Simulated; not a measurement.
**Os(0001) / 3 × (3 Re(0001), 3 Os(0001)) / Os(0001): do interface resistances add?**

Do coherent reflections add up in Os(0001) / 3 × (3 Re(0001), 3 Os(0001)) / Os(0001)?

Program: an electronic-structure code. Level of theory: plane-wave DFT, PBE, PAW files; ballistic transport by layer matching (Landauer), zero bias. Results are calculated unless marked as measured.

### 1. Set-up

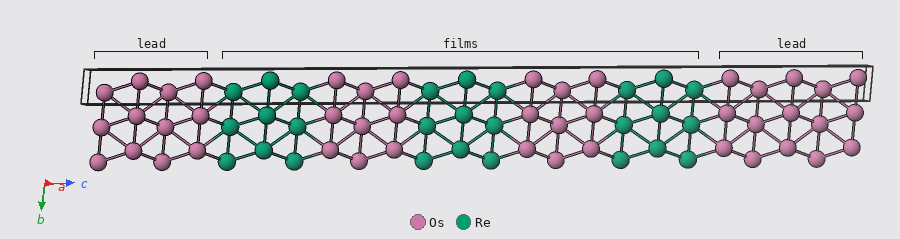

The cell as given, from the side, with the c axis across the page (osmium pink, rhenium teal). 1×3×1 cells are drawn.

The cell holds 24 atoms: 15 Os and 9 Re. Its edges and angles: a = 2.734 Å, b = 2.734 Å, c = 52.853 Å, α = 90.0°, β = 90.0°, γ = 120.0°. It derives from Os and Re. Regions: lead, 9 atoms (9 Os); films, 15 atoms (9 Re and 6 Os). The structure is stacked along c, and the current runs across the ab planes.

### 2. With 3 films

The film is laid into the lead at the lead's in-plane lattice, and the cell closes on the lead's own image. The mesh across the current, 30×30, is finer than the density's, because channels open and close sharply across the zone. Energies from -1 to 1 eV in steps of 0.036 eV cover the slope of the Fermi function at 300 K, so the program can form a conductance.

File input.yaml:

```yaml
crystal:
  lattice:
    - [2.7341, 0.0, 0.0]
    - [-1.36705, 2.3678000565, 0.0]
    - [0.0, 0.0, 52.853394342]
  atoms:
    - { symbol: Os, position: [0.3333333333, 0.6666666667, 0.0204324625] }
    - { symbol: Os, position: [0.6666666667, 0.3333333333, 0.0612973876] }
    - { symbol: Os, position: [0.3333333333, 0.6666666667, 0.1021623127] }
    - { symbol: Os, position: [0.6666666667, 0.3333333333, 0.1430272378] }
    - { symbol: Re, position: [0.3333333333, 0.6666666667, 0.1849611516] }
    - { symbol: Re, position: [0.6666666667, 0.3333333333, 0.2279640543] }
    - { symbol: Re, position: [0.3333333333, 0.6666666667, 0.2709669569] }
    - { symbol: Os, position: [0.6666666667, 0.3333333333, 0.3129008708] }
    - { symbol: Os, position: [0.3333333333, 0.6666666667, 0.3537657959] }
    - { symbol: Os, position: [0.6666666667, 0.3333333333, 0.394630721] }
    - { symbol: Re, position: [0.3333333333, 0.6666666667, 0.4365646348] }
    - { symbol: Re, position: [0.6666666667, 0.3333333333, 0.4795675375] }
    - { symbol: Re, position: [0.3333333333, 0.6666666667, 0.5225704401] }
    - { symbol: Os, position: [0.6666666667, 0.3333333333, 0.564504354] }
    - { symbol: Os, position: [0.3333333333, 0.6666666667, 0.605369279] }
    - { symbol: Os, position: [0.6666666667, 0.3333333333, 0.6462342041] }
    - { symbol: Re, position: [0.3333333333, 0.6666666667, 0.688168118] }
    - { symbol: Re, position: [0.6666666667, 0.3333333333, 0.7311710206] }
    - { symbol: Re, position: [0.3333333333, 0.6666666667, 0.7741739233] }
    - { symbol: Os, position: [0.6666666667, 0.3333333333, 0.8161078371] }
    - { symbol: Os, position: [0.3333333333, 0.6666666667, 0.8569727622] }
    - { symbol: Os, position: [0.6666666667, 0.3333333333, 0.8978376873] }
    - { symbol: Os, position: [0.3333333333, 0.6666666667, 0.9387026124] }
    - { symbol: Os, position: [0.6666666667, 0.3333333333, 0.9795675375] }
kpoints:
  mp_grid: { grid: [16, 16, 1] }
hamiltonian:
  xc: pbe
scf:
  occupations: { method: fermi_dirac, width: 0.1 }
output:
  transmission: { leads: [[0, 2]], kmesh: [30, 30], e_range: [-1.0, 1.0], de: 0.036 }
  write_potential: true
  write_density: true
  volumetric_format: npy
  elf: true
```

Command:

```
$ dft run input.yaml --threads 4 --pin off --max-ram 8192MiB --backend cpu --events-out ev --progress --plain --runs-dir out
```

Numbers of over 12 decimals in the logs are rounded to 6 here.

Output:

```text
Engine: dft, aarch64-unknown-linux-gnu
Pseudopotentials: kind: paw
Pseudopotential: Os, paw, valence charge 16, recommended cutoff 420 eV (normal), Os.paw
Pseudopotential: Re, paw, valence charge 15, recommended cutoff 420 eV (normal), Re.paw
Functional definition: PBE
  parameter kappa = 0.804
  parameter beta = 0.066725
  exchange = pbe_x(kappa = kappa, mu = beta*pi^2/3)
  correlation = pbe_c(beta = beta)
Crystal: 24 atoms, lattice volume = 342.162 Å³
Basis set: ecut = 420 eV, 6723 PW (Γ)
Bands: 225, of which v1, the nominal top of the filled ones, is band 188 counted from 1 (187 counted from 0)
Symmetry: 12 space group operations
Space group: P-6m2 (ITA 187), of the structure as read, at distance tolerance 7.0e-5 Å
k-points: 30 of 256 (time reversal used)
Non-local potential: Os, projectors of the file, l = 0: 3, l = 1: 2, l = 2: 2, l = 3: 1
Non-local potential: Re, projectors of the file, l = 0: 3, l = 1: 2, l = 2: 2, l = 3: 1
PAW form: soft (Blöchl's): semilocal exchange-correlation on the pseudo side does not see the compensation charge
PAW one-centre angular grid: Os, 590 points (default); XC on 64 Gauss nodes
PAW one-centre angular grid: Re, 590 points (default); XC on 64 Gauss nodes
Initial density: superposition of atomic densities (neutral atoms: chi_scale 0, normalization atom), corrected by the library's trained network
Initial wavefunctions: pseudopotential atomic-orbital guess
Functional: x = pbe(κ = 0.804, μ = 0.219515), c = pbe(β = 0.066725)
SCF iter   1: F=—  HF=-268582.103150 eV  |F-HF|=—  |Δ(HF+E_count)|=         —  Δρ=2.25e-2  dr2=1.39e2  ethr=1.77e-3  ⟨swp⟩=5.0  Hψ=21336  notcnv=0  defer=15
preconditioner: auto → Kerker (q_TF=auto, 2.770 Å⁻¹)  [metal: Δε(μ)=0.004 eV  Ē_g=5.935 eV  σ=0.100 eV  W_gap=0.01  n_scr=124 (ndim 8)  ℏωp=27.2 eV  f_vac=0.000  D(μ)=15.76/eV (n_scr^D=162)]
SCF iter   2: F=—  HF=-268581.707618 eV  |F-HF|=—  |Δ(HF+E_count)|=   3.96e-1  Δρ=1.31e-2  dr2=6.19e1  ethr=1.77e-3  ⟨swp⟩=1.0  Hψ=7770  notcnv=0  defer=15
SCF iter   3: F=—  HF=-268581.421870 eV  |F-HF|=—  |Δ(HF+E_count)|=   2.86e-1  Δρ=2.30e-3  dr2=1.51e0  ethr=1.77e-3  ⟨swp⟩=1.7  Hψ=6681  notcnv=0  defer=16
SCF iter   4: F=—  HF=-268581.409603 eV  |F-HF|=—  |Δ(HF+E_count)|=   1.23e-2  Δρ=4.85e-4  dr2=6.08e-2  ethr=4.02e-4  ⟨swp⟩=1.1  Hψ=7777  notcnv=0  defer=34
SCF iter   5: F=—  HF=-268581.409341 eV  |F-HF|=—  |Δ(HF+E_count)|=   2.62e-4  Δρ=1.79e-4  dr2=5.62e-3  ethr=1.62e-5  ⟨swp⟩=1.0  Hψ=6607  notcnv=0  defer=34
SCF iter   6: F=—  HF=-268581.409303 eV  |F-HF|=—  |Δ(HF+E_count)|=   3.82e-5  Δρ=4.48e-5  dr2=3.77e-4  ethr=1.50e-6  ⟨swp⟩=1.0  Hψ=6607  notcnv=0  defer=34
SCF iter   7: F=—  HF=-268581.409291 eV  |F-HF|=—  |Δ(HF+E_count)|=   1.18e-5  Δρ=1.12e-5  dr2=3.85e-5  ethr=1.01e-7  ⟨swp⟩=1.0  Hψ=6607  notcnv=0  defer=34
SCF iter   8: F=—  HF=-268581.409677 eV  |F-HF|=—  |Δ(HF+E_count)|=   3.86e-4  Δρ=3.51e-6  dr2=9.21e-7  ethr=1.03e-8  ⟨swp⟩=1.0  Hψ=6607  notcnv=0  defer=34
SCF iter   9: F=-268581.409677 eV  HF=-268581.409677 eV  |F-HF|=2.65e-8  |Δ(HF+E_count)|=   1.43e-8  Δρ=8.45e-7  dr2=2.75e-8  ethr=2.67e-11  ⟨swp⟩=5.1  Hψ=13706  notcnv=0
SCF 1 converged in 9 iterations: F = -268581.409677 eV  dr2 = 2.75e-8
  greatest PAW one-centre occupation: 1.000 electrons in one spin orbital (limit 2), on the Os atom at site 14 (counted from 0), in its partial waves of l = 0
transmission: 838 of 8372 steps passed
transmission: 1678 of 8372 steps passed
[...]
transmission: 8372 of 8372 steps passed
SCF converged after 9 iterations
Free energy (F): -268581.409677 eV
Harris-Foulkes:  -268581.409677 eV  (|F-HF|=2.65e-8)
Internal energy: -268580.880275 eV  (E = F + TS)
E sigma→0 (E₀):  -268581.144976 eV
Entropy (-TS):   -0.529402 eV (-22.058 meV/atom)
Fermi energy:    25.261102 eV
--- Per-component energies (eV) ---
  E_band       = -1633.633141
  E_kinetic    = 13311.043925
  E_local      = -21754.672891  (includes V_loc(G=0)·N_el)
  E_nonlocal   = 406.451778
  E_hartree    = 8922.382703
  E_xc         = -7643.823345
  E_vxc        = -7007.541867  (∫ρ·V_xc dr)
  E_paw        = -213108.084716  (= ΣΔE_a)
  E_vpaw       = -4433.678150  (= ΣTr[D̂ρ^β])
  E_aug_tail   = -0.001916  (compensation charges beyond the density's cutoff)
  E_ewald      = -48714.175813
  E_smearing   = -0.529402  (= −TS)
  E_closure    = 0.000000  (closes the sum)
  Σ components = -268581.409677   (vs F -268581.409677, Δ=0.00e0)
--- Band table (eV; the first three rows and the last of 30) ---
  k-point 0: bands = [... 184 lower, 24.0779, 24.1048, 24.1048, 24.1155, 24.1155, 24.3147, 24.3147, 24.4144, ... 33 higher]
  k-point 1: bands = [... 184 lower, 24.0308, 24.0568, 24.1792, 24.1873, 24.2148, 24.2159, 24.2233, 24.2972, ... 33 higher]
  k-point 2: bands = [... 184 lower, 23.9937, 24.0335, 24.0406, 24.0599, 24.1148, 24.1251, 24.1546, 24.2495, ... 33 higher]
  k-point 29: bands = [... 184 lower, 25.4502, 26.1145, 26.1164, 26.5048, 26.6134, 26.7453, 26.7634, 26.7767, ... 33 higher]
--- Transmission ---
  basis      : 55 plane waves across, 92 finite elements along
  points     : 91, standing for a mesh of 30 x 30
  filling    : by the input's occupations and mesh, since the crystals that have channels conduct as metals do. If one of these is a semiconductor, that mesh has misplaced its level
  energies   : 56 from -1.000000 to 0.980000 eV about the Fermi level, 0.036000 eV apart; the leads are filled to 0.000000 eV, and channels, transmission and decay are at 0.008000 eV
  crystal 0  : Os2, at the sites [0, 2], period 4.3197 Å, over 19.44 Å; its Hamiltonian steps by up to 26.1 meV: too much for a lead, lay more layers or, if its atoms are ordered, name the step of that order
    offset         : up to 0.0000 Å between an atom of the period and one for which it stands
    filled         : 5.0 meV under the level at which it is neutral
    channels       : 1.221111e0 a spin
    conductance    : 1.4389e15 S/m² at 300 K; may be off by some 0.0 % by where its bands' edges are placed, 3.2 % from the k-mesh, 0.0 % from the distance to neutral
    slowest decay  : 0.0137 /Å at (0.2667, 0.0667)
  junction   : crystal 0 to crystal 0, -0.70 to 47.84 Å
    transmission   : 7.282370e-1 a spin
    conductance    : 8.5039e14 S/m² at 300 K (8.3507e14 on every other point, 8.4983e14 on every other energy)
    error estimate : 0.1 % from the energy spacing and 42.7 % from band edges of the leads and from resonances (wavevectors taken as independent; lower de), 5.5 % from the k-mesh, 97.8 % from the steps of its leads' Hamiltonians or their offsets (lay more layers), 0.6 % from the distance to neutral
    resistance     : 4.8096e-4 Ω µm² beyond half of each lead's own
```

Wall time 4.6 min (4 threads of Arm Neoverse V1, shared host); peak memory 2.7 GiB; 17 min of CPU time.

Numbers from this step:

```
free energy                                                                : -268581.4097 eV
energy at zero smearing                                                    : -268581.1450 eV
Fermi energy                                                               : 25.26 eV
cell area                                                                  : 6.474 Å²
step of the lead's potential                                               : 26.1 meV
ballistic conductance of the lead                                          : 1.44e15 S/m²
estimated errors of the lead's conductance                                 : 0, 3.2, 0 % (band edges, k-mesh, distance from neutral)
lead conductance per cell                                                  : 1.202 G₀
conductance of the junction                                                : 8.50e14 S/m²
junction conductance per cell                                              : 0.7105 G₀
estimated errors of the junction's conductance                             : 0.1, 42.7, 5.5, 97.8, 0.6 % (energy step, band edges, k-mesh, leads' steps, distance from neutral)
area resistance that the stack adds (contact term taken off, spin by spin) : 0.4810 fΩ m²
```

Per spin. Transmission, zone mean against energy, zero at the Fermi level:

| energy (eV) | transmission, zone mean |
| --- | --- |
| -1.000 | 0.559 |
| -0.784 | 0.687 |
| -0.604 | 0.729 |
| -0.532 | 0.769 |
| -0.388 | 0.718 |
| -0.244 | 0.739 |
| -0.208 | 0.724 |
| 0.008 | 0.728 |
| 0.152 | 0.796 |
| 0.188 | 0.775 |
| 0.404 | 0.756 |
| 0.584 | 0.675 |
| 0.800 | 0.597 |

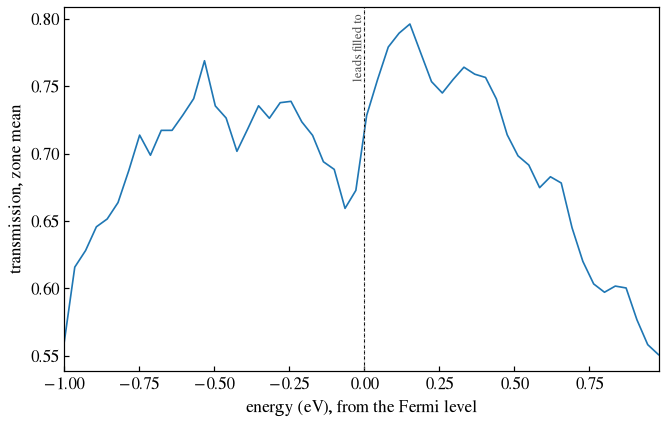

Transmission, zone mean, plotted against energy.

Per spin. Open channels, zone mean, lead against energy, zero at the Fermi level:

| energy (eV) | open channels, zone mean, lead |
| --- | --- |
| -1.000 | 1.36 |
| -0.784 | 1.28 |
| -0.604 | 1.32 |
| -0.388 | 1.23 |
| -0.208 | 1.22 |
| 0.008 | 1.22 |
| 0.188 | 1.27 |
| 0.404 | 1.14 |
| 0.584 | 1.28 |
| 0.800 | 1.29 |

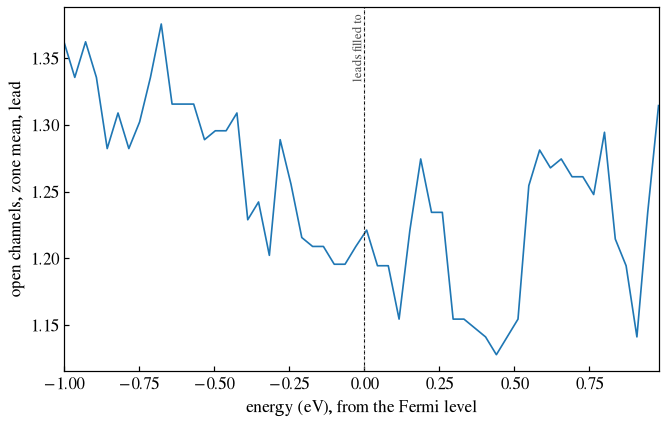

Open channels, zone mean, lead, plotted against energy.

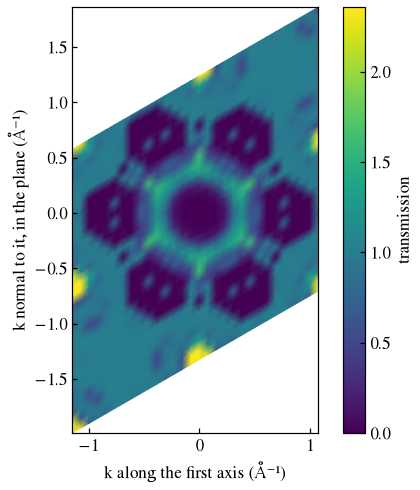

Transmission over k1 and k2. At 0.0080 eV from the Fermi level.

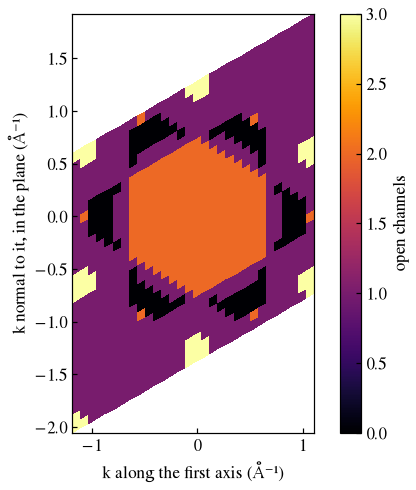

Open channels over k1 and k2. At 0.0080 eV from the Fermi level.

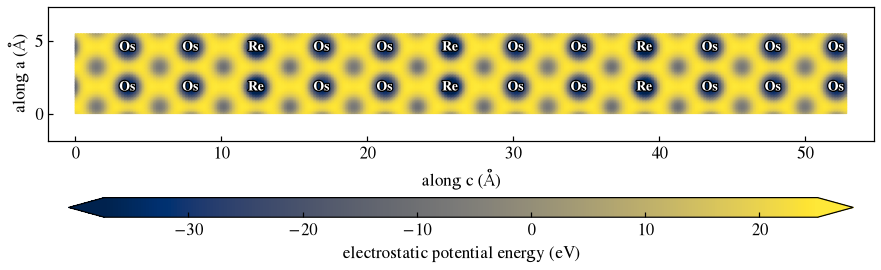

Electrostatic potential energy in the ca plane at fractional y = 0.333, with atoms of Os and Re within 0.2 Å of it. With pseudopotentials it is smooth inside the atoms' cores, unlike the true potential.

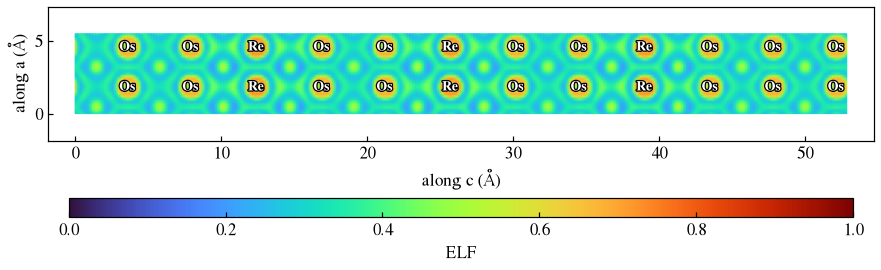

ELF in the ca plane at fractional y = 0.333, with atoms of Os and Re within 0.2 Å of it. It is the smooth field of the valence electrons, not physical close to the nuclei.

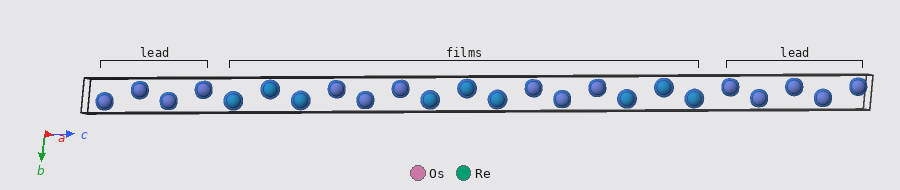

Surface of ELF = 0.66.

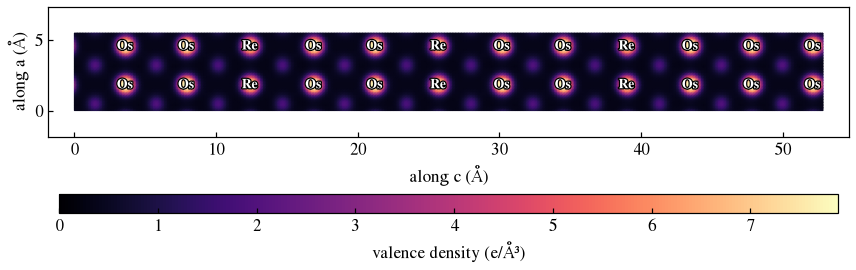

Valence density in the ca plane at fractional y = 0.333, with atoms of Os and Re within 0.2 Å of it. It is the smooth field of the valence electrons, not physical close to the nuclei.

The lead's potential steps by 26 meV from period to period, which the log calls too much for a lead. The program estimates the junction's conductance to 5.5 % from the k-mesh, 0.6 % from the leads' distance from neutral and 98 % from their steps; more lead layers would test the latter.

By hand: 1/G − 1/G_lead = 1/0.8504 − 1/1.439 = 0.481 fΩ m² with G in 10¹⁵ S/m².

### 3. With 4 films, bilayers 4

The stack now holds 4 films; the k-mesh follows the cell, and the energies span -0.27 to 0.27 eV.

System of this step: Os(0001) / 4 × (3 Re(0001), 3 Os(0001)) / Os(0001). The cell holds 30 atoms: 18 Os and 12 Re. Cell: a = 2.734 Å, b = 2.734 Å, c = 66.151 Å, α = 90.0°, β = 90.0°, γ = 120.0°. It derives from Os and Re. Regions: lead, 9 atoms (9 Os); films, 21 atoms (12 Re and 9 Os). The structure is stacked along c, and the current runs across the ab planes.

File input.yaml:

```yaml
crystal:
  lattice:
    - [2.7341, 0.0, 0.0]
    - [-1.36705, 2.3678000565, 0.0]
    - [0.0, 0.0, 66.151492456]
  atoms:
    - { symbol: Os, position: [0.3333333333, 0.6666666667, 0.0163250285] }
    - { symbol: Os, position: [0.6666666667, 0.3333333333, 0.0489750855] }
    - { symbol: Os, position: [0.3333333333, 0.6666666667, 0.0816251425] }
    - { symbol: Os, position: [0.6666666667, 0.3333333333, 0.1142751995] }
    - { symbol: Re, position: [0.3333333333, 0.6666666667, 0.1477793519] }
    - { symbol: Re, position: [0.6666666667, 0.3333333333, 0.1821375998] }
    - { symbol: Re, position: [0.3333333333, 0.6666666667, 0.2164958476] }
    - { symbol: Os, position: [0.6666666667, 0.3333333333, 0.25] }
    - { symbol: Os, position: [0.3333333333, 0.6666666667, 0.282650057] }
    - { symbol: Os, position: [0.6666666667, 0.3333333333, 0.315300114] }
    - { symbol: Re, position: [0.3333333333, 0.6666666667, 0.3488042664] }
    - { symbol: Re, position: [0.6666666667, 0.3333333333, 0.3831625143] }
    - { symbol: Re, position: [0.3333333333, 0.6666666667, 0.4175207621] }
    - { symbol: Os, position: [0.6666666667, 0.3333333333, 0.4510249145] }
    - { symbol: Os, position: [0.3333333333, 0.6666666667, 0.4836749715] }
    - { symbol: Os, position: [0.6666666667, 0.3333333333, 0.5163250285] }
    - { symbol: Re, position: [0.3333333333, 0.6666666667, 0.5498291809] }
    - { symbol: Re, position: [0.6666666667, 0.3333333333, 0.5841874287] }
    - { symbol: Re, position: [0.3333333333, 0.6666666667, 0.6185456766] }
    - { symbol: Os, position: [0.6666666667, 0.3333333333, 0.652049829] }
    - { symbol: Os, position: [0.3333333333, 0.6666666667, 0.684699886] }
    - { symbol: Os, position: [0.6666666667, 0.3333333333, 0.717349943] }
    - { symbol: Re, position: [0.3333333333, 0.6666666667, 0.7508540954] }
    - { symbol: Re, position: [0.6666666667, 0.3333333333, 0.7852123432] }
    - { symbol: Re, position: [0.3333333333, 0.6666666667, 0.819570591] }
    - { symbol: Os, position: [0.6666666667, 0.3333333333, 0.8530747435] }
    - { symbol: Os, position: [0.3333333333, 0.6666666667, 0.8857248005] }
    - { symbol: Os, position: [0.6666666667, 0.3333333333, 0.9183748575] }
    - { symbol: Os, position: [0.3333333333, 0.6666666667, 0.9510249145] }
    - { symbol: Os, position: [0.6666666667, 0.3333333333, 0.9836749715] }
kpoints:
  mp_grid: { grid: [16, 16, 1] }
hamiltonian:
  xc: pbe
scf:
  occupations: { method: fermi_dirac, width: 0.1 }
output:
  transmission:
    leads: [[0, 2]]
    kmesh: [30, 30]
    e_range: [-0.27, 0.27]
    de: 0.036
  write_potential: true
  write_density: true
  volumetric_format: npy
```

Output:

```text
[...]
Crystal: 30 atoms, lattice volume = 428.252 Å³
Basis set: ecut = 420 eV, 8423 PW (Γ)
Bands: 281, of which v1, the nominal top of the filled ones, is band 234 counted from 1 (233 counted from 0)
Symmetry: 12 space group operations
[...]
k-points: 30 of 256 (time reversal used)
[...]
--- Transmission ---
  basis      : 55 plane waves across, 114 finite elements along
  points     : 91, standing for a mesh of 30 x 30
[...]
filled         : 7.7 meV under the level at which it is neutral
    channels       : 1.194444e0 a spin
[...]
slowest decay  : 0.0068 /Å at (0.2333, 0.2333)
  junction   : crystal 0 to crystal 0, -0.70 to 61.13 Å
    transmission   : 7.160868e-1 a spin
[...]
resistance     : 5.0747e-4 Ω µm² beyond half of each lead's own
[key lines of the parts left out:]
SCF converged after 9 iterations
Free energy (F): -335339.444474 eV
Fermi energy:    25.206909 eV
```

Wall time 4.8 min (4 threads); peak memory 4.1 GiB; 18 min of CPU time.

Numbers from this step:

| Property | Result |
| --- | --- |
| free energy | -335339.4445 eV |
| energy at zero smearing | -335339.1094 eV |
| Fermi energy | 25.21 eV |
| step of the lead's potential | 26.2 meV |
| estimated errors of the lead's conductance | 0, 3.2, 0.1 % (band edges, k-mesh, distance from neutral) |
| lead conductance per cell | 1.203 G₀ |
| conductance of the junction | 8.32e14 S/m² |
| junction conductance per cell | 0.6949 G₀ |
| estimated errors of the junction's conductance | 0.2, 0.1, 5.7, 21.8, 0.8 % (energy step, band edges, k-mesh, leads' steps, distance from neutral) |
| area resistance that the stack adds (contact term taken off, spin by spin) | 0.5075 fΩ m² |

Per spin. The transmission, zone mean by energy, zero at the Fermi level:

| energy (eV) | transmission, zone mean |
| --- | --- |
| -0.270 | 0.726 |
| -0.234 | 0.685 |
| -0.198 | 0.690 |
| -0.162 | 0.685 |
| -0.126 | 0.649 |
| -0.090 | 0.671 |
| -0.054 | 0.659 |
| -0.018 | 0.663 |
| 0.018 | 0.716 |
| 0.054 | 0.735 |
| 0.090 | 0.754 |
| 0.126 | 0.738 |
| 0.162 | 0.773 |
| 0.198 | 0.775 |
| 0.234 | 0.746 |
| 0.270 | 0.777 |

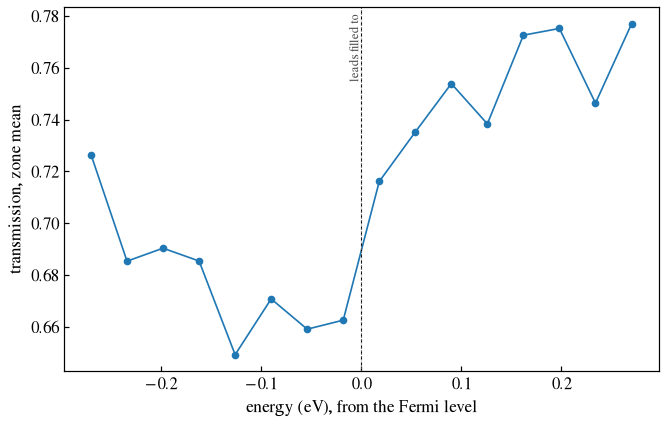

Transmission, zone mean against energy.

The conductance of the junction is 8.3e14 S/m², 2.2 % under the 8.5e14 S/m² of the last finished run, within the error estimates, leads' steps apart, of 43 and 5.7 %.

(Part 1 of 2 ends here.)

[Logs are printed without paths, hosts, clocks, repeated set-up lines and the standing remarks that a program may print on its own settings, such as how far it seeks lower states.]

[Hosts, paths, dates, database ids (printed as entryN), source tags and the programs' standing remarks are cut or masked in the printed files.]
